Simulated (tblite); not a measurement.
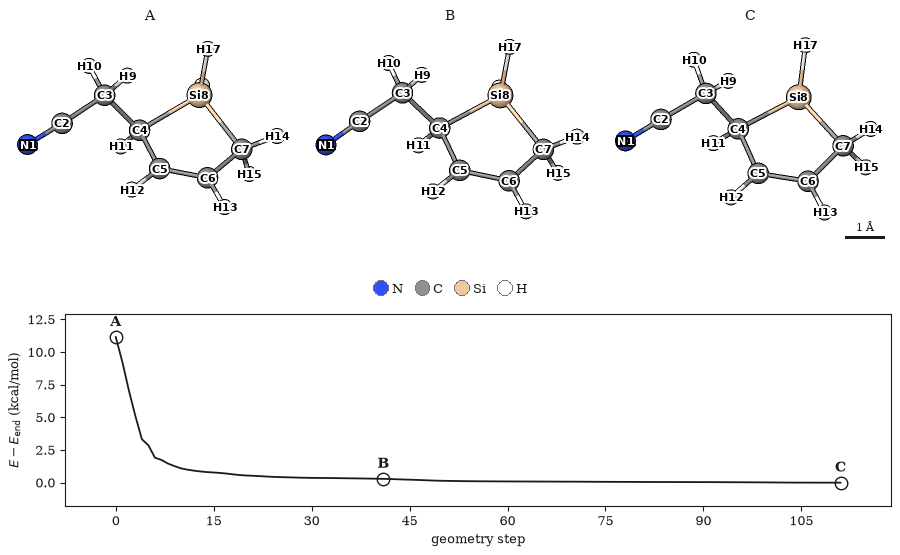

Frames of a relaxation of C6H9NSi, marked on the history of the run. A ball-and-stick model, seen at a tilt.

Computed with GFN2-xTB geometry optimisation, gas phase (tblite). 

What happens along the run?

Answer. After 111 geometry steps the energy has fallen by 11.2 kcal/mol. The largest move after the best rigid fit is that of an H atom, 0.54 Å. By element the largest moves are H 0.54 Å, Si 0.21 Å, C 0.16 Å, N 0.15 Å. Among the contacts that change: C–H 1.136 → 1.081 Å, C–Si 1.871 → 1.920 Å, C–C 1.278 → 1.321 Å, C–C 1.468 → 1.501 Å. Among the angles between lasting bonds that change: H–C–H 113.1° → 106.0°, C–C–H 113.3° → 107.4°, C–C–H 114.5° → 108.8°. Among other motions, torsion angles change about C–Si by about 20°. The run took 0.8 s on 1 thread of Arm Neoverse V1 (shared host). From step 0 to 41: an H atom moves most (0.24 Å), energy −10.9 kcal/mol. From step 41 to 111: an H atom moves most (0.35 Å), energy −0.29 kcal/mol.

```json
{"step": "0", "E − E(0), kcal/mol": "0.00"}
{"step": "1", "E − E(0), kcal/mol": "-1.88"}
{"step": "2", "E − E(0), kcal/mol": "-4.07"}
{"step": "3", "E − E(0), kcal/mol": "-6.04"}
{"step": "4", "E − E(0), kcal/mol": "-7.82"}
{"step": "5", "E − E(0), kcal/mol": "-8.29"}
{"step": "6", "E − E(0), kcal/mol": "-9.24"}
{"step": "7", "E − E(0), kcal/mol": "-9.41"}
{"step": "8", "E − E(0), kcal/mol": "-9.69"}
{"step": "9", "E − E(0), kcal/mol": "-9.88"}
{"step": "10", "E − E(0), kcal/mol": "-10.06"}
{"step": "15", "E − E(0), kcal/mol": "-10.37"}
{"step": "21", "E − E(0), kcal/mol": "-10.62"}
{"step": "26", "E − E(0), kcal/mol": "-10.74"}
{"step": "31", "E − E(0), kcal/mol": "-10.79"}
{"step": "37", "E − E(0), kcal/mol": "-10.82"}
{"step": "42", "E − E(0), kcal/mol": "-10.87"}
{"step": "47", "E − E(0), kcal/mol": "-10.96"}
{"step": "53", "E − E(0), kcal/mol": "-11.03"}
{"step": "58", "E − E(0), kcal/mol": "-11.05"}
{"step": "63", "E − E(0), kcal/mol": "-11.06"}
{"step": "68", "E − E(0), kcal/mol": "-11.07"}
{"step": "74", "E − E(0), kcal/mol": "-11.08"}
{"step": "79", "E − E(0), kcal/mol": "-11.09"}
{"step": "84", "E − E(0), kcal/mol": "-11.10"}
{"step": "90", "E − E(0), kcal/mol": "-11.11"}
{"step": "95", "E − E(0), kcal/mol": "-11.12"}
{"step": "100", "E − E(0), kcal/mol": "-11.13"}
{"step": "106", "E − E(0), kcal/mol": "-11.15"}
{"step": "111", "E − E(0), kcal/mol": "-11.15"}
```
